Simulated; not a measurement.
Consider PtCl2 (1T sheet).

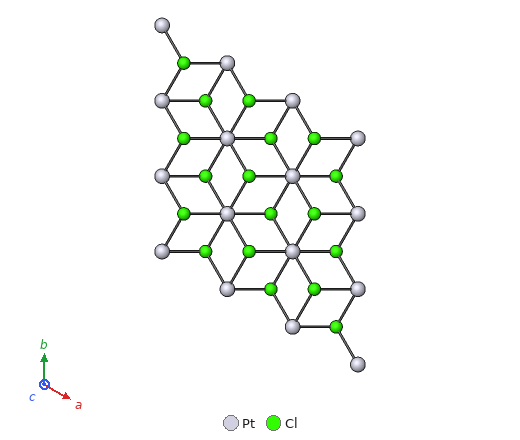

The structure (platinum light grey, chlorine green). 3×3×1 cells are drawn. Some periodic images of atoms are drawn too.

The cell holds 3 atoms: 1 Pt and 2 Cl. Its edges and angles: a = 3.621 Å, b = 3.621 Å, c = 30.182 Å, α = 90.0°, β = 90.0°, γ = 120.0°. Vacuum lies along c.

```xyz
3
Lattice="0.0000 -2.5608 2.5608 2.5608 0.0000 -2.5608 17.4258 17.4258 17.4258" Properties=species:S:1:pos:R:3
Pt    5.5400    5.5400    5.5400
Cl    7.9944    5.4337    5.4337
Cl    5.6464    3.0856    5.6464
```

The structure was relaxed with LDA. The structure was generated from a model, not taken from a measurement. The runs that relaxed it are not among those shown. The program's search for lower electronic states was switched off, so nothing shows that the state found is the lowest. Spin-orbit coupling is left out unless a run names it. PAW set soft_2, made with PBE.

A constrained-RPA run (non-magnetic LDA; Pt eg, bands v1 to c1, 6×6×1 mesh, medium accuracy) builds 2 functions on bands 0.71 eV wide, with 2.0 electrons in the window. The bare on-site interaction is 9.2 eV and the bare J 0.46 eV.

What U and J survive the screening?

On the Pt eg shell, U = 2.91 eV (32 % of the bare value), U′ = 2.42 eV, J = 0.25 eV.

The parent state is non-magnetic and the interaction static (zero frequency); U depends on the window and the orbitals, so it belongs to this model alone. Spin-orbit coupling, which is strong for atoms this heavy, is left out.

Cost of the run (SCF and constrained RPA, LDA, PtCl2, 3 atoms, k-mesh 6×6×1, cutoff 420 eV, screening k-mesh 6×6×1): 2.2 min of wall time on 4 threads of Arm Neoverse V1, shared host.

[Paths, hosts, dates, memory and timing lines, banners, echoed tables and standing remarks are left out of the program output.]

[Logs are printed without paths, hosts, clocks, repeated set-up lines and the standing remarks that a program may print on its own settings, such as how far it seeks lower states.]

[Runs of the session that timed out or met a known fault of the program may be left out.]

[Hosts, paths, dates, database ids (printed as entryN), source tags and the programs' standing remarks are cut or masked in the printed files.]
